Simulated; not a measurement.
Below: the electronic bands of Sn wire along [110], 16 atoms a period, H-terminated.

Level of theory: DFT PBE, plane waves, PAW; bands of a perfect wire; PAW set soft_1. Settings: cutoff 420 eV, 1×1×17 k-mesh, Fermi-Dirac occupations, smearing width 0.05 eV, PAW set soft 1. The program's warnings: xc potential rough in thin density.

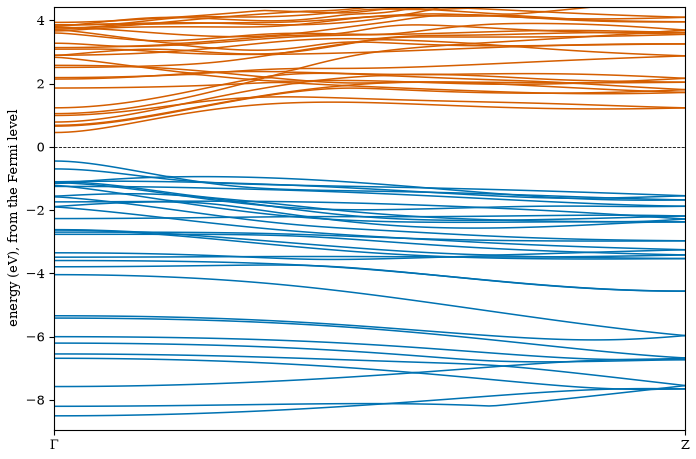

Electronic bands along the path; lines of filled and empty bands in two colours.

Q: What does this show?

On this path the gap is direct, 0.90 eV, with the valence top at Γ and the conduction bottom at Γ. The 236 valence electrons fill 118 bands exactly, which allows a gap.

Run time: 6 min on 4 threads of Intel Xeon Platinum 8259CL at 2.50GHz (Skylake/Cascade Lake), shared host (SCF, bands and DOS, PBE, Sn4H3, 28 atoms, k-mesh 1×1×17, cutoff 420 eV).

[Hosts, paths, dates, database ids (printed as entryN), source tags and the programs' standing remarks are cut or masked in the printed files.]
